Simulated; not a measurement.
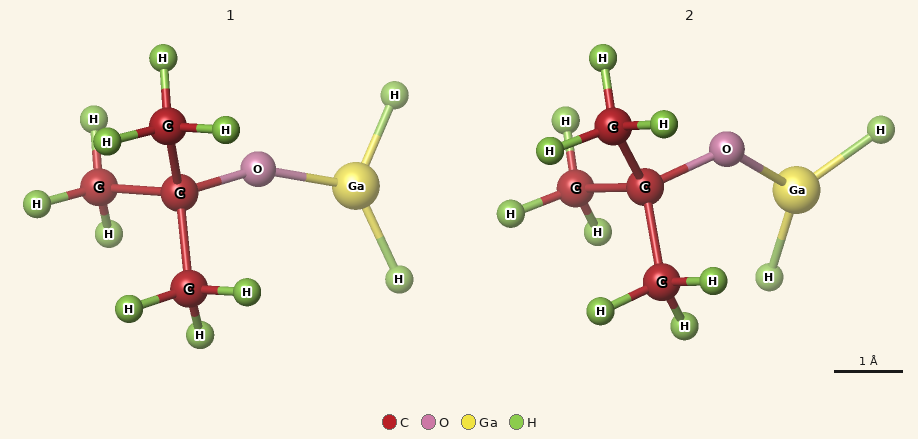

Two geometries of C4H11GaO, drawn at one scale. One is the start of a relaxation, the other its converged end. The picture is a ball-and-stick view, seen at a tilt.

All numbers below come from RKS PBE0-D4/def2-TZVP. (force threshold 0.005 eV/Å; at most 150 steps)

> Which of the two is the end point?

Structure 2 is the relaxed one. The start comes from GFN2-xTB. The largest move after the best rigid fit is that of an H atom, 1.47 Å. By element the largest moves are H 1.47 Å, O 0.48 Å, Ga 0.31 Å, C 0.27 Å. Some distances before and after: Ga–O 1.696 → 1.783 Å, Ga–H 1.537 → 1.557 Å, Ga–H 1.556 → 1.565 Å, C–C 1.530 → 1.524 Å. Bond angles that change, for instance: C–O–Ga 157.1° → 127.3°, O–Ga–H 124.9° → 120.0°, H–Ga–H 125.2° → 127.8°. Among other motions, groups turn about C–O by about 40°. Over 19 geometry steps the energy falls by 6.32 kcal/mol. The largest force component goes from 1.8 to 0.0029 eV/Å. Cost: 2.3 min on 4 threads of Arm Neoverse V2, on a shared host.
